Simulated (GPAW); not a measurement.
# Collinear magnetic orders of 1 ML Co on Nb(001), 3 substrate layers with GPAW, part 2 of 2

A self-consistent run ends on one state, which hangs on the start. Several orders of 1 ML Co on Nb(001), 3 substrate layers are started in GPAW and their energies compared.

GPAW 26.7.0; PBE; plane waves with GPAW's PAW setups, scalar-relativistic.

So far, largest spin moment in the augmentation sphere (μB): step 2 (run 1 (ferro +)) 1.14.

### 3. Run 2 (antiferro q=(1/2,1/2,0) +-)

Another pattern of signs weighs the neighbour shells otherwise.

This order needs a doubled cell of 8 atoms. Its mesh is chosen so that both cells sample the same points.

order2.py reads:

```python
import json
import numpy as np
from ase import Atoms
from ase.parallel import paropen, parprint
from gpaw import GPAW

atoms = Atoms(['Nb', 'Nb', 'Nb', 'Nb', 'Nb', 'Nb', 'Co', 'Co'],
    cell=[[6.6558, 0.0, 0.0],
         [3.3279, 3.3279, 0.0],
         [0.0, 0.0, 18.633329]],
    scaled_positions=[[0.0, 0.0, 0.375671],
         [0.5, 0.0, 0.375671],
         [0.0, 0.5, 0.464971],
         [0.5, 0.5, 0.464971],
         [0.0, 0.0, 0.55427],
         [0.5, 0.0, 0.55427],
         [0.0, 0.5, 0.624329],
         [0.5, 0.5, 0.624329]],
    pbc=True,
    magmoms=[0.0, 0.0, 0.0, 0.0, 0.0, 0.0, 2.0, -2.0])
atoms.calc = GPAW(mode={'name': 'pw', 'ecut': 500},
    xc='PBE',
    kpts={'size': (5, 10, 1), 'gamma': True},
    occupations={'name': 'fermi-dirac', 'width': 0.05},
    convergence={'density': 1e-05, 'energy': 1e-05},
    maxiter=250,
    symmetry={'tolerance': 1e-4},
    txt='order2.txt')
e = atoms.get_potential_energy(force_consistent=True)
res = {'free_energy': e, 'energy_sigma0': atoms.get_potential_energy(), 'fermi_energy': atoms.calc.get_fermi_level()}
res['moments'] = atoms.get_magnetic_moments().tolist()
res['total'] = atoms.get_magnetic_moment()
parprint('site moments (muB):', np.round(res['moments'], 3))
parprint(f"total moment: {res['total']:.3f} muB")
parprint(f'free energy: {e:.6f} eV')
atoms.calc.write('order2.gpw')
with paropen('results.json', 'w') as f:
    json.dump(res, f)
```

Command:

```console
$ OMP_NUM_THREADS=1 mpirun -n 4 gpaw python order2.py > order2.log
```

The program printed:

```text
site moments (muB): [ 0.     0.     0.039 -0.039  0.    -0.     1.304 -1.304]
total moment: 0.000 muB
free energy: -71.686128 eV

--- order2.txt ---
Input parameters:
  mode=PW(ecut=500),
  convergence={'density': 1e-05, 'energy': 1e-05},
  kpts=MonkhorstPack(size=(5, 10, 1), gamma=True),
  maxiter=250,
  occupations=Occupations(name='fermi-dirac', width=0.05),
  symmetry=Symmetry(tolerance=0.0001),
  xc=XC(name='PBE')

Diagonalizing LCAO Hamiltonian
Converting LCAO to pw mode

            Co      Co

       Nb      Nb
            Nb      Nb

       Nb      Nb

Atoms  # Å, Bohr magnetons
|   | symbol |        x |        y |         z |    initial magnetic moments |
|---|--------|----------|----------|-----------|-----------------------------|
| 0 |     Nb | 0.000000 | 0.000000 |  7.000001 | ( 0.0000,  0.0000,  0.0000) |
| 1 |     Nb | 3.327900 | 0.000000 |  7.000001 | ( 0.0000,  0.0000,  0.0000) |
| 2 |     Nb | 1.663950 | 1.663950 |  8.663958 | ( 0.0000,  0.0000,  0.0000) |
| 3 |     Nb | 4.991850 | 1.663950 |  8.663958 | ( 0.0000,  0.0000,  0.0000) |
| 4 |     Nb | 0.000000 | 0.000000 | 10.327895 | ( 0.0000,  0.0000,  0.0000) |
| 5 |     Nb | 3.327900 | 0.000000 | 10.327895 | ( 0.0000,  0.0000,  0.0000) |
| 6 |     Co | 1.663950 | 1.663950 | 11.633328 | ( 0.0000,  0.0000,  2.0000) |
| 7 |     Co | 4.991850 | 1.663950 | 11.633328 | ( 0.0000,  0.0000, -2.0000) |

Unit cell  # Å
| periodic |        x |        y |         z |   lengths |    angles |
|----------|----------|----------|-----------|-----------|-----------|
|      yes | 6.655800 | 0.000000 |  0.000000 |  6.655800 | 90.000000 |
|      yes | 3.327900 | 3.327900 |  0.000000 |  4.706361 | 90.000000 |
|      yes | 0.000000 | 0.000000 | 18.633329 | 18.633329 | 45.000000 |

Number of symmetries: 2

BZ-sampling:
  Number of BZ points: 50
  Number of IBZ points: 26

  Monkhorst-Pack size: [5, 10, 1]
  Monkhorst-Pack shift: [0.0, 0.05, 0.0]

Plane wave coefficients: 10529
Cutoff: 500.0 eV

Spin-components: 2 (collinear spins)
Bands:           62
Projectors:      48
Spin-degeneracy: 1
Datatype:        complex128

Parallelization:
  kpt:    4
  domain: 1
  band:   1

Density:
  Valence electrons: 96.0
  Components: 2
  Grid points: [35 25 98]
  Charge: 0.0  # |e|

Potential:
  Grid points: [35 25 98]

[... setups left out ...]
Reference energy: -699242.306546  # eV

eigensolver:
  PPCG
  Converge bands: occupied
  niter=2

density mixing:
  MSR1-Mixer
  Pratt-step length: 0.05
  Maximum mixing coefficient: 0.75
  Old densities: 10
  SVD Regularization: 0.005
  Good broyden scale: 1.0
  Trust region scale: 1.0
  Backstep threshold: 4.0
  History deletion threshold: 6.0
  Fourier metric: weight=20.0, sigma=0.015

occupation numbers:
  Fermi-Dirac:
    width: 0.0500  # eV

poisson solver:
  ecut: 4000.0  # eV

xc functional:
  name: PBE with 2 nearest neighbor stencil

convergence criteria:
- Maximum integral of absolute [dens]ity change: 1e-05 electrons / valence electron
- Maximum [total energy] change in last 3 cyles: 1e-05 eV / valence electron
- Maximum integral of absolute [eigenst]ate change: 4e-08 eV^2 / valence electron
maximum number of iterations: 250

SCF iterations
|iter     |      energy | eigst |  dens |  magmom |
|---------|-------------|-------|-------|---------|
|iter:   1|       0s |  -83.489839 | +0.19 |       |  -0.0000|
|iter:   2|      21s |  -79.901547 | -0.48 | -0.74 |  -0.0000|
|iter:   3|      41s |  -77.520296 | -0.95 | -0.83 |  +0.0000|
|iter:   4|      61s |  -75.636735 | -0.44 | -0.83 |  +0.0000|
|iter:   5|      82s |  -72.947050 | -1.23 | -0.89 |  -0.0000|
|iter:   6|     103s |  -72.210214 | -1.31 | -1.15 |  +0.0000|
|iter:   7|     123s |  -71.631369 | -1.28 | -1.24 |  -0.0001|
|iter:   8|     143s |  -71.625776 | -2.26 | -1.68 |  +0.0011|
|iter:   9|     163s |  -72.194022 | -1.72 | -1.78 |  -0.0280|
|iter:  10|     184s |  -71.647560 | -1.81 | -1.32 |  +0.0028|
[... 17 iterations left out ...]
|iter:  28|     545s |  -71.636845c| -7.52c| -4.66 |  +0.0001|
|iter:  29|     565s |  -71.636844c| -7.52c| -4.49 |  +0.0001|
|iter:  30|     585s |  -71.636856c| -6.99 | -4.56 |  +0.0001|
|iter:  31|     605s |  -71.636845c| -7.30 | -4.13 |  +0.0001|
|iter:  32|     615s |  -71.636846c| -7.87c| -4.92 |  +0.0001|
|iter:  33|     625s |  -71.636847c| -7.64c| -4.91 |  +0.0001|
|iter:  34|     645s |  -71.636847c| -8.24c| -4.81 |  +0.0001|
|iter:  35|     660s |  -71.636845c| -7.70c| -4.58 |  +0.0001|
|iter:  36|     669s |  -71.636846c| -8.00c| -4.80 |  +0.0001|
|iter:  37|     678s |  -71.636847c| -8.65c| -5.27c|  +0.0001|

Converged in 37 steps
Energy contributions relative to reference atoms: (reference = -699242.306546)

Energy contributions:
  Kinetic:         -29.571149
  Coulomb:          -2.610453
  Zero:             -0.093328
  External:          0.000000
  Xc:              -39.312636
  Entropy:          -0.098563
  Spinorbit:         0.000000
  ----------------------------
  Free energy:     -71.686128
  Extrapolated:    -71.636847

dipole moment: (-139.628181, -48.722885, -0.112425)  # |e|*Ang

Total magnetic moment: (0.000000, 0.000000, 0.000092)

Local magnetic moments
|        x |        y |         z |
|----------|----------|-----------|
| 0.000000 | 0.000000 |  0.000044 |  # Nb   0
| 0.000000 | 0.000000 |  0.000045 |  # Nb   1
| 0.000000 | 0.000000 |  0.039331 |  # Nb   2
| 0.000000 | 0.000000 | -0.039340 |  # Nb   3
| 0.000000 | 0.000000 |  0.000004 |  # Nb   4
| 0.000000 | 0.000000 | -0.000000 |  # Nb   5
| 0.000000 | 0.000000 |  1.303854 |  # Co   6
| 0.000000 | 0.000000 | -1.303907 |  # Co   7

Fermi level: 1.062
Eigenvalues  # (at kpt = [0.000, 0.000, 0.000])
| band index |      eig [eV] | occ [0-1] |      eig [eV] | occ [0-1] |
|------------|---------------|-----------|---------------|-----------|
|          0 |       -54.039 |     1.000 |       -54.039 |     1.000 |
|        ... |               |           |               |           |
|         37 |        -0.708 |     1.000 |        -0.708 |     1.000 |
|         38 |        -0.047 |     1.000 |        -0.047 |     1.000 |
|         39 |        -0.047 |     1.000 |        -0.047 |     1.000 |
|         40 |         0.034 |     1.000 |         0.034 |     1.000 |
|         41 |         0.112 |     1.000 |         0.112 |     1.000 |
|         42 |         0.177 |     1.000 |         0.177 |     1.000 |
|         43 |         0.478 |     1.000 |         0.478 |     1.000 |
|         44 |         0.478 |     1.000 |         0.478 |     1.000 |
|         45 |         1.109 |     0.281 |         1.109 |     0.281 |
|         46 |         1.173 |     0.098 |         1.173 |     0.098 |
|         47 |         1.194 |     0.066 |         1.194 |     0.066 |
|         48 |         1.194 |     0.066 |         1.194 |     0.066 |
|         49 |         1.221 |     0.040 |         1.221 |     0.040 |
|         50 |         1.859 |     0.000 |         1.859 |     0.000 |
|         51 |         1.960 |     0.000 |         1.960 |     0.000 |
|         52 |         1.960 |     0.000 |         1.960 |     0.000 |
|        ... |               |           |               |           |
|         61 |         4.311 |     0.000 |         4.312 |     0.000 |

No gap
No difference between direct/indirect transitions
```

Wall time 12 min (4 MPI ranks of Arm Neoverse V1, shared host); peak memory 2.2 GiB.

Spin moment in the augmentation sphere by atom:

```tsv
atom	spin moment in the augmentation sphere (μB)
Nb1	0.00
Nb2	0.00
Nb3	0.04
Nb4	-0.04
Nb5	0.00
Nb6	0.00
Co7	1.30
Co8	-1.30
```

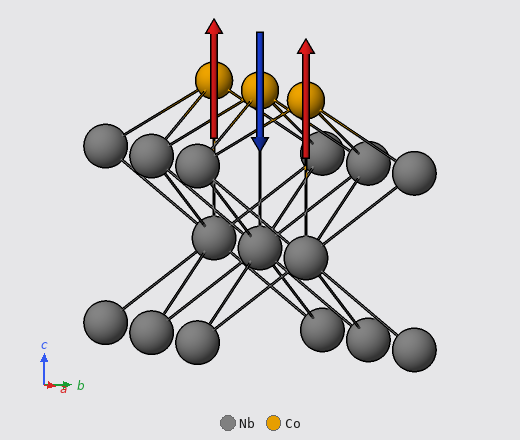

Spin moment in the augmentation sphere as arrows, the longest 1.30 μB. Up and down stand for the sign. Arrows give size and sign along the axis of quantisation, drawn up and down the page. The two directions have two colours. Some periodic images of atoms are drawn too.

Read from the output:

| Property | Result |
| --- | --- |
| magnetization | 0 μB |
| final state | antiferromagnetic |

It lies 26.8 meV a seeded atom under the first start, and its largest moment is 1.30 μB against 1.14 μB.

### 4. Order 3, typed as antiferro q=(0,1/2,0) +-

Reversing part of the moments tests the sign of the couplings between them.

The cell is doubled to 8 atoms to hold this order. Its mesh is chosen so that both cells sample the same points.

order3.py reads:

```python
import json
import numpy as np
from ase import Atoms
from ase.parallel import paropen, parprint
from gpaw import GPAW

atoms = Atoms(['Nb', 'Nb', 'Nb', 'Nb', 'Nb', 'Nb', 'Co', 'Co'],
    cell=[[3.3279, 0.0, 0.0],
         [0.0, 6.6558, 0.0],
         [0.0, 0.0, 18.633329]],
    scaled_positions=[[0.0, 0.0, 0.375671],
         [0.0, 0.5, 0.375671],
         [0.5, 0.25, 0.464971],
         [0.5, 0.75, 0.464971],
         [0.0, 0.0, 0.55427],
         [0.0, 0.5, 0.55427],
         [0.5, 0.25, 0.624329],
         [0.5, 0.75, 0.624329]],
    pbc=True,
    magmoms=[0.0, 0.0, 0.0, 0.0, 0.0, 0.0, 2.0, -2.0])
atoms.calc = GPAW(mode={'name': 'pw', 'ecut': 500},
    xc='PBE',
    kpts={'size': (10, 5, 1), 'gamma': True},
    occupations={'name': 'fermi-dirac', 'width': 0.05},
    convergence={'density': 1e-05, 'energy': 1e-05},
    maxiter=250,
    symmetry={'tolerance': 1e-4},
    txt='order3.txt')
e = atoms.get_potential_energy(force_consistent=True)
res = {'free_energy': e, 'energy_sigma0': atoms.get_potential_energy(), 'fermi_energy': atoms.calc.get_fermi_level()}
res['moments'] = atoms.get_magnetic_moments().tolist()
res['total'] = atoms.get_magnetic_moment()
parprint('site moments (muB):', np.round(res['moments'], 3))
parprint(f"total moment: {res['total']:.3f} muB")
parprint(f'free energy: {e:.6f} eV')
atoms.calc.write('order3.gpw')
with paropen('results.json', 'w') as f:
    json.dump(res, f)
```

Command:

```console
$ OMP_NUM_THREADS=1 mpirun -n 4 gpaw python order3.py > order3.log
```

The program printed:

```text
site moments (muB): [-0.     0.     0.031 -0.031 -0.     0.     1.109 -1.109]
total moment: 0.000 muB
free energy: -71.628764 eV

--- order3.txt ---
Input parameters:
  mode=PW(ecut=500),
  convergence={'density': 1e-05, 'energy': 1e-05},
  kpts=MonkhorstPack(size=(10, 5, 1), gamma=True),
  maxiter=250,
  occupations=Occupations(name='fermi-dirac', width=0.05),
  symmetry=Symmetry(tolerance=0.0001),
  xc=XC(name='PBE')
[...]
|         42 |         0.434 |     1.000 |         0.434 |     1.000 |
[...]
|         52 |         1.955 |     0.000 |         1.955 |     0.000 |
|         53 |         1.963 |     0.000 |         1.963 |     0.000 |
|         54 |         2.084 |     0.000 |         2.084 |     0.000 |
|        ... |               |           |               |           |
|         61 |         3.378 |     0.000 |         3.378 |     0.000 |

No gap
No difference between direct/indirect transitions

[key lines of the parts left out:]
Free energy:     -71.628764
Converged in 39 steps
dipole moment: (-48.724721, -48.724746, -0.117620)  # |e|*Ang
Fermi level: 1.059
```

It took 7.9 min on 4 MPI ranks; peak memory 1.8 GiB.

Spin moment in the augmentation sphere by atom:

```tsv
atom	spin moment in the augmentation sphere (μB)
Nb1	0.00
Nb2	0.00
Nb3	0.03
Nb4	-0.03
Nb5	0.00
Nb6	0.00
Co7	1.11
Co8	-1.11
```

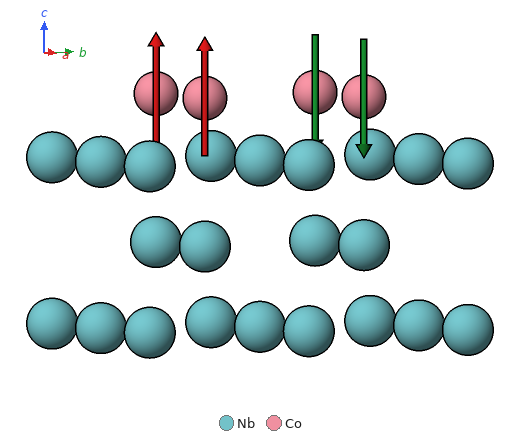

Spin moment in the augmentation sphere as arrows, the longest 1.11 μB. Up and down stand for the sign. Arrows give size and sign along the axis of quantisation, drawn up and down the page. The two directions have two colours. 2×1×1 cells are drawn. Some periodic images of atoms are drawn too.

Numbers from this step:

```yaml
magnetization: 0 μB
final_state: antiferromagnetic
```

It lies 1.93 meV a seeded atom over the first start, and its largest moment is 1.11 μB against 1.14 μB.

### 5. Run 4 (no spin polarisation)

A run without seeds gives the energy of the state without moments.

nospin.py reads:

```python
import json
import numpy as np
from ase import Atoms
from ase.parallel import paropen, parprint
from gpaw import GPAW

atoms = Atoms(['Nb', 'Nb', 'Nb', 'Co'],
    cell=[[3.3279, 0.0, 0.0],
         [0.0, 3.3279, 0.0],
         [0.0, 0.0, 18.633329]],
    scaled_positions=[[0.0, 0.0, 0.375671],
         [0.5, 0.5, 0.464971],
         [0.0, 0.0, 0.55427],
         [0.5, 0.5, 0.624329]],
    pbc=True)
atoms.calc = GPAW(mode={'name': 'pw', 'ecut': 500},
    xc='PBE',
    kpts={'size': (10, 10, 1), 'gamma': True},
    occupations={'name': 'fermi-dirac', 'width': 0.05},
    convergence={'density': 1e-05, 'energy': 1e-05},
    maxiter=250,
    symmetry={'tolerance': 1e-4},
    txt='nospin.txt')
e = atoms.get_potential_energy(force_consistent=True)
res = {'free_energy': e, 'energy_sigma0': atoms.get_potential_energy(), 'fermi_energy': atoms.calc.get_fermi_level()}
parprint(f'free energy: {e:.6f} eV')
atoms.calc.write('nospin.gpw')
with paropen('results.json', 'w') as f:
    json.dump(res, f)
```

Command:

```console
$ OMP_NUM_THREADS=1 mpirun -n 4 gpaw python nospin.py > nospin.log
```

The program printed:

```text
free energy: -35.788141 eV

--- nospin.txt ---
Input parameters:
  mode=PW(ecut=500),
  convergence={'density': 1e-05, 'energy': 1e-05},
  kpts=MonkhorstPack(size=(10, 10, 1), gamma=True),
  maxiter=250,
  occupations=Occupations(name='fermi-dirac', width=0.05),
  symmetry=Symmetry(tolerance=0.0001),
  xc=XC(name='PBE')

Diagonalizing LCAO Hamiltonian
Converting LCAO to pw mode
   .-------.
  /|       |
 * |       |
[...]
|        ... |               |           |
|         15 |        -2.065 |     2.000 |
|         16 |        -1.094 |     2.000 |
|         17 |        -1.060 |     2.000 |
|         18 |         0.095 |     2.000 |
[...]
|         28 |         1.961 |     0.000 |
|         29 |         2.772 |     0.000 |
|         30 |         3.379 |     0.000 |
|        ... |               |           |
|         32 |         4.174 |     0.000 |

No gap
No difference between direct/indirect transitions

[key lines of the parts left out:]
Free energy:     -35.788141
Converged in 20 steps
dipole moment: (-24.365158, -24.365158, -0.057552)  # |e|*Ang
Fermi level: 1.057
```

Run time: 41 s. Hardware: 4 MPI ranks; peak memory 0.9 GiB.

This step gave:

```yaml
final_state: non-magnetic (no spin polarisation)
```

It lies 28.2 meV a seeded atom over the first start.

### 6. Ranking

These are free energies at a smearing of 0.05 eV, so its entropy term is in the differences. They are divided by the number of seeded atoms, so that cells of unlike size compare. Wavevectors q in the names are fractions of the reciprocal vectors of the first run's cell.

Orders:

```tsv
start	final state	typed order kept	energy over the lowest (meV a seeded atom)	largest site moment (μB)	net moment (μB a primitive cell)	mesh matched	CPU time (s)
ferro +	ferromagnetic	yes	26.75	1.141	0.8769	yes	418.9
antiferro q=(1/2,1/2,0) +-	antiferromagnetic	yes	0	1.304	0	yes	2846
antiferro q=(0,1/2,0) +-	antiferromagnetic	yes	28.68	1.109	0	yes	1898
no spin polarisation	non-magnetic	-	54.92	0	0	yes	165
```

### 7. Results

```
lowest state found                 : antiferromagnetic (typed antiferro q=(1/2,1/2,0) +-)
largest site moment                : 1.30 μB
next state                         : ferromagnetic, 26.8 meV a seeded atom higher
energy gained by spin polarisation : 54.9 meV a seeded atom
```

What this shows: The lowest state found is antiferromagnetic, reached from the start antiferro q=(1/2,1/2,0) +-, with moments up to 1.30 μB. The next state costs 27 meV a seeded atom. Only 4 starts are shown; other collinear patterns, canted and longer-period orders are not.

[Logs and program files are shortened in this print: banners, set-up blocks, solver, clock and traceback lines can be left out without a mark of their own.]

[Logs are printed without paths, hosts, clocks, repeated set-up lines and the standing remarks that a program may print on its own settings, such as how far it seeks lower states.]

[Hosts, paths, dates, database ids (printed as entryN), source tags and the programs' standing remarks are cut or masked in the printed files.]

[Where a cell is said to come from a database of computed structures, the database is the Materials Project.]
